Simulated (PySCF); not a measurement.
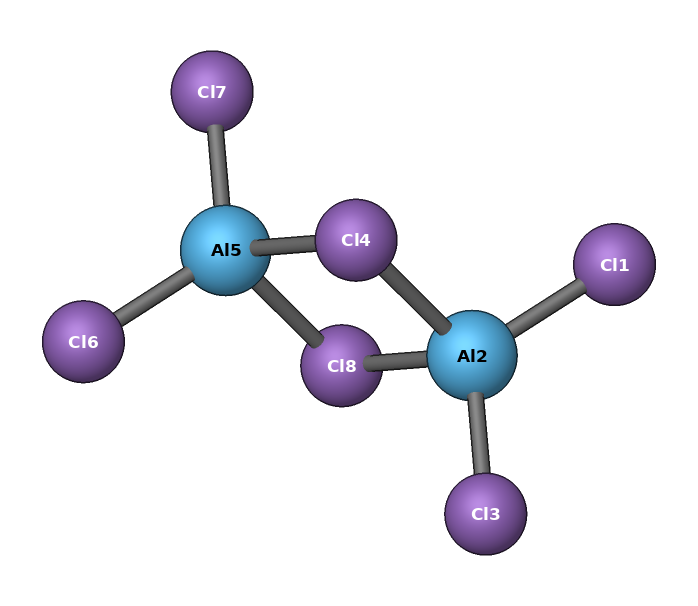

The questions are on isotropic NMR shieldings of the Cl atoms. Computed geometry: PBE0-D3(BJ)/def2-TZVP optimisation. No frequency run is at hand to confirm it as a minimum. Level of theory: GIAO ωB97X-D/pcSseg-2 NMR shielding, non-relativistic, gas phase (PySCF 2.14.0).

List the isotropic NMR shieldings of the Cl atoms.

| atom | σ (ppm) |
| --- | --- |
| Cl1 | 930.0 |
| Cl3 | 929.5 |
| Cl4 | 826.9 |
| Cl6 | 930.0 |
| Cl7 | 929.5 |
| Cl8 | 826.9 |

Time and hardware: the wB97X-D/pcSseg-2 NMR shielding run behind this (8 atoms in its input) took 2.1 min (wall time) on 2 threads of AMD EPYC, with a peak memory of 2.8 GiB. The host was shared, so the time is rough.
